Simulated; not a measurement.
# Which metal contacts puckered GeSe? The Schottky-Mott estimate

If a metal and one layer of puckered GeSe lined up by their vacuum levels alone, the barrier for electrons would be the work function less the affinity, and that for holes the ionisation energy less the work function. What does that give for common contact metals?

How it was computed: unnamed code, plane waves with PAW datasets (the program's set soft_2), PBE. Layers: cell and atoms relaxed with a dispersion term, band edges read against the vacuum level. Here the gap is 1.11 eV, the ionisation energy 4.48 eV and the affinity 3.37 eV. Metals: relaxed slabs of 7 layers at the tabulated experimental lattice constant, Fermi-Dirac smearing of 0.1 eV, Ni with spin. Labels allow 0.1 eV either way.

Results:

```
   metal  work function (eV)  barrier for electrons (eV)  barrier for holes (eV)           by the rule
Sc(0001)                3.59                        0.22                    0.89     favours electrons
 Al(111)                4.03                        0.66                    0.45         favours holes
Hf(0001)                4.33                        0.96                    0.15         favours holes
Ti(0001)                4.37                        1.00                    0.11         favours holes
 Ag(111)                4.49                        1.12                   −0.01   at the valence edge
 Mo(110)                4.56                        1.19                   −0.08   at the valence edge
 Cu(111)                4.82                        1.45                   −0.34  no barrier for holes
  W(110)                4.84                        1.47                   −0.36  no barrier for holes
Ru(0001)                5.01                        1.64                   −0.53  no barrier for holes
 Ni(111)                5.06                        1.69                   −0.58  no barrier for holes
 Pd(111)                5.24                        1.87                   −0.76  no barrier for holes
 Au(111)                5.27                        1.90                   −0.79  no barrier for holes
 Pt(111)                5.71                        2.34                   −1.23  no barrier for holes
```

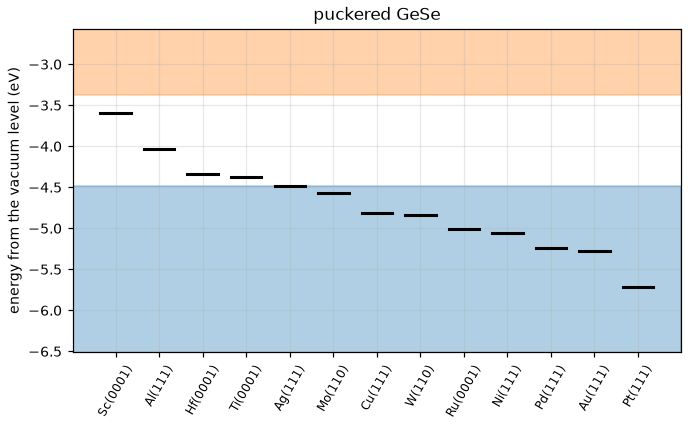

Fermi levels of the metals (black) against the layer's valence band (blue) and conduction band (orange).

What this shows: By the rule the Fermi level lies over the conduction edge for 0, inside the gap for 4 and under the valence edge for 9 of the 13 metals. The middle of the gap lies 3.93 eV under the vacuum level: metals with a smaller work function favour electrons, those with a larger one holes. Worked for Cu(111): 4.82 − 3.37 = 1.45 eV and 4.48 − 4.82 = −0.34 eV, which add up to the gap, 1.11 eV.

What the numbers leave out: This is the limit without any interaction. A real contact lowers the metal's work function by compressing its electron tail, moves charge and can pin the Fermi level, so barriers at bonded contacts depend far less on the metal; van der Waals contacts come nearer to the rule. The layer is built from a prototype, and its stability was not tested. PBE gaps usually lie under quasiparticle gaps, which makes the two barriers together too small, and a missing barrier can be an artefact of that. Spin-orbit coupling is left out. The table is a selection: not every member that was run is listed.

Wall times in the study that this comes from, which may hold more runs than are used here, on shared hosts:

| run | level | formula | atoms | k-mesh | cutoff | hardware | runs | wall time |
| --- | --- | --- | --- | --- | --- | --- | --- | --- |
| cell relaxation | PBE-D3(BJ) | GeSe | 4 | 8×8×1 | 420 eV | 2 threads of AMD EPYC 7R13 (Zen 3) | 1 | 1.9 min |
| SCF, bands and DOS | PBE-D3(BJ) | GeSe | 4 | 10×12×1 | 420 eV | 2 threads of AMD EPYC 7R13 (Zen 3) | 1 | 32 s |
| SCF and bands | PBE-D3(BJ) | GeSe | 4 | 10×12×1 | 420 eV | 2 threads of AMD EPYC 7R13 (Zen 3) | 2 | 33 to 34 s each |
| SCF | PBE | Sc | 7 | 14×14×1 | 420 eV to 1350 eV | 2 threads of Intel Xeon 6975P-C (Granite Rapids) | 3 | 40 s to 3.2 min each |
| SCF | LDA | Sc | 7 | 14×14×1 | 420 eV to 1061.2 eV | 2 threads of Intel Xeon 6975P-C (Granite Rapids) | 2 | 42 s to 3.1 min each |
| SCF | PBEsol | Sc | 7 | 14×14×1 | 420 eV | 2 threads of Intel Xeon 6975P-C (Granite Rapids) | 1 | 42 s |
| SCF | RPBE | Sc | 7 | 14×14×1 | 420 eV | 2 threads of Intel Xeon 6975P-C (Granite Rapids) | 1 | 43 s |
| SCF | r2SCAN | Sc | 7 | 14×14×1 | 500 eV | 2 threads of Intel Xeon 6975P-C (Granite Rapids) | 1 | 67 s |
| relaxation of atoms | PBE | Sc | 7 | 14×14×1 | 420 eV | 2 threads of Intel Xeon 6975P-C (Granite Rapids) | 1 | 50 s |
| SCF | PBE | Al | 7 | 16×16×1 | 420 eV to 570 eV | 2 threads of Arm Neoverse V2 | 3 | 8.6 to 12 s each |
| SCF | LDA | Al | 7 | 16×16×1 | 420 eV to 598.7 eV | 2 threads of Arm Neoverse V2 | 2 | 8.1 to 12 s each |
| SCF | PBEsol | Al | 7 | 16×16×1 | 420 eV | 2 threads of Arm Neoverse V2 | 1 | 7.6 s |
| SCF | RPBE | Al | 7 | 16×16×1 | 420 eV | 2 threads of Arm Neoverse V2 | 1 | 7.6 s |
| SCF | r2SCAN | Al | 7 | 16×16×1 | 500 eV | 2 threads of Arm Neoverse V2 | 1 | 16 s |
| relaxation of atoms | PBE | Al | 7 | 16×16×1 | 420 eV | 2 threads of Arm Neoverse V2 | 1 | 13 s |
| SCF | PBE | Hf | 7 | 15×15×1 | 420 eV to 1230 eV | 4 threads of Intel Xeon 6975P-C (Granite Rapids) | 3 | 51 s to 2.9 min each |
| SCF | LDA | Hf | 7 | 15×15×1 | 420 eV to 789.1 eV | 4 threads of Intel Xeon 6975P-C (Granite Rapids) | 2 | 45 to 48 s each |
| SCF | PBEsol | Hf | 7 | 15×15×1 | 420 eV | 4 threads of Intel Xeon 6975P-C (Granite Rapids) | 1 | 49 s |
| SCF | RPBE | Hf | 7 | 15×15×1 | 420 eV | 4 threads of Intel Xeon 6975P-C (Granite Rapids) | 1 | 49 s |
| SCF | r2SCAN | Hf | 7 | 15×15×1 | 500 eV | 4 threads of Intel Xeon 6975P-C (Granite Rapids) | 1 | 85 s |
| relaxation of atoms | PBE | Hf | 7 | 15×15×1 | 420 eV | 4 threads of Intel Xeon 6975P-C (Granite Rapids) | 1 | 2.8 min |
| SCF | PBE, spin-orbit | Hf | 7 | 15×15×1 | 420 eV | 4 threads of Intel Xeon 6975P-C (Granite Rapids) | 1 | 5.3 min |
| SCF | PBE | Ti | 7 | 16×16×1 | 420 eV to 1230 eV | 2 threads of Arm Neoverse N1 | 3 | 63 s to 7.6 min each |
| SCF | LDA | Ti | 7 | 16×16×1 | 420 eV to 1142.9 eV | 2 threads of Arm Neoverse N1 | 2 | 63 s to 6.5 min each |
| SCF | PBEsol | Ti | 7 | 16×16×1 | 420 eV | 2 threads of Arm Neoverse N1 | 1 | 62 s |
| SCF | RPBE | Ti | 7 | 16×16×1 | 420 eV | 2 threads of Arm Neoverse N1 | 1 | 60 s |
| SCF | r2SCAN | Ti | 7 | 16×16×1 | 500 eV | 2 threads of Arm Neoverse N1 | 1 | 2.1 min |
| relaxation of atoms | PBE | Ti | 7 | 16×16×1 | 420 eV | 2 threads of Arm Neoverse N1 | 1 | 3.1 min |
| SCF | PBE | various | 7 | 16×16×1 to 18×18×1 | 420 eV to 1800 eV | 4 threads of Arm Neoverse N1 | 24 | 37 s to 23 min each |
| SCF | LDA | various | 7 | 16×16×1 to 18×18×1 | 420 eV to 1251.7 eV | 4 threads of Arm Neoverse N1 | 16 | 36 s to 5.9 min each |
| SCF | PBEsol | various | 7 | 16×16×1 to 18×18×1 | 420 eV | 4 threads of Arm Neoverse N1 | 8 | 37 s to 1.7 min each |
| SCF | RPBE | various | 7 | 16×16×1 to 18×18×1 | 420 eV | 4 threads of Arm Neoverse N1 | 8 | 36 s to 1.7 min each |
| SCF | r2SCAN | various | 7 | 16×16×1 to 18×18×1 | 500 eV | 4 threads of Arm Neoverse N1 | 8 | 73 s to 3.1 min each |
| relaxation of atoms | PBE | various | 7 | 16×16×1 to 18×18×1 | 420 eV | 4 threads of Arm Neoverse N1 | 8 | 82 s to 4.4 min each |
| SCF | PBE, spin-orbit | various | 7 | 16×16×1 to 17×17×1 | 420 eV | 4 threads of Arm Neoverse N1 | 7 | 4.8 to 13 min each |
| SCF | PBE, spin-polarised | Ni | 7 | 19×19×1 | 420 eV to 1400 eV | 4 threads of Arm Neoverse N1 | 2 | 2.9 to 15 min each |
| SCF | LDA, spin-polarised | Ni | 7 | 19×19×1 | 420 eV to 1333.4 eV | 4 threads of Arm Neoverse N1 | 2 | 3.7 to 14 min each |
| SCF | PBEsol, spin-polarised | Ni | 7 | 19×19×1 | 420 eV | 4 threads of Arm Neoverse N1 | 1 | 2.9 min |
| SCF | RPBE, spin-polarised | Ni | 7 | 19×19×1 | 420 eV | 4 threads of Arm Neoverse N1 | 1 | 2.8 min |
| SCF | r2SCAN, spin-polarised | Ni | 7 | 19×19×1 | 500 eV | 4 threads of Arm Neoverse N1 | 1 | 34 min |
| relaxation of atoms | PBE, spin-polarised | Ni | 7 | 19×19×1 | 420 eV | 4 threads of Arm Neoverse N1 | 1 | 4.9 min |

[Logs are printed without paths, hosts, clocks, repeated set-up lines and the standing remarks that a program may print on its own settings, such as how far it seeks lower states.]
